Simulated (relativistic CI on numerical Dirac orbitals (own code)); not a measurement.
**Run report: Cu³⁺, relativistic CI calculation**

- system: Cu³⁺.
- method: Dirac-Coulomb-Breit CI, KLI orbitals optimised for each configuration, model QED (radiative potential, 1s self-energy scaled to tabulated hydrogen-like ionisation energies), one configuration in a parametric crystal field (relativistic CI on numerical Dirac orbitals, in-house)

Summary:

```
       quantity                      value
        outcome                  converged
levels computed                         35
       hardware  1 CPU thread, shared host
```

The input:
```
atom Cu  Z=29  charge=3  electrons=26
nucleus A=63  rms_radius_fm=3.8823
hamiltonian dirac-coulomb  breit=on  qed=on  c_scale=1
orbitals kli  potential=per-configuration
slater_scale 1
correlation none
mixing on
configurations
  [Ar] 3d8
end
crystal_field D4h 10Dq=16200 Ds=2590 Dt=460
```

The program writes its results to a structured record and prints no log; tables and figures of this report are taken from that record.

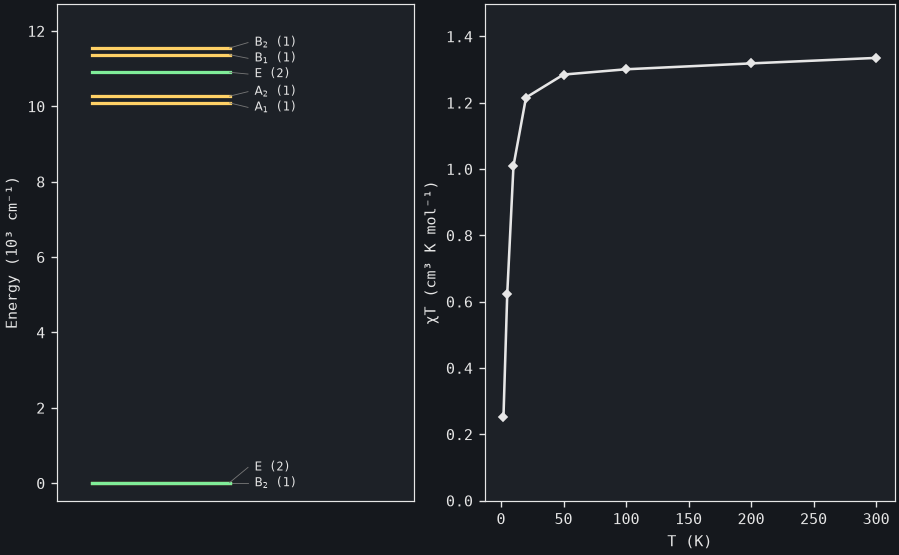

Figure 1. Cu³⁺ (3d⁸) in a field of D4h symmetry with 10Dq = 16,200, Ds = 2,590, Dt = 460 cm⁻¹. Labels give the double-group representation and, in brackets, the degeneracy; the lowest 7 of 35 levels are drawn. One open-shell configuration in a parametric field without covalency; powder susceptibility by Van Vleck's formula. The ground level is B₂, a singlet, with total spin S = 1.00 (from expectation values). The next level lies at 14 cm⁻¹ (E). The field lowers the ground state by 15,000 cm⁻¹ against the free ion. χT is 0.253 cm³ K mol⁻¹ at 2 K, 1.28 at 50 K and 1.34 at 300 K, an effective moment of 3.27 μB at room temperature.
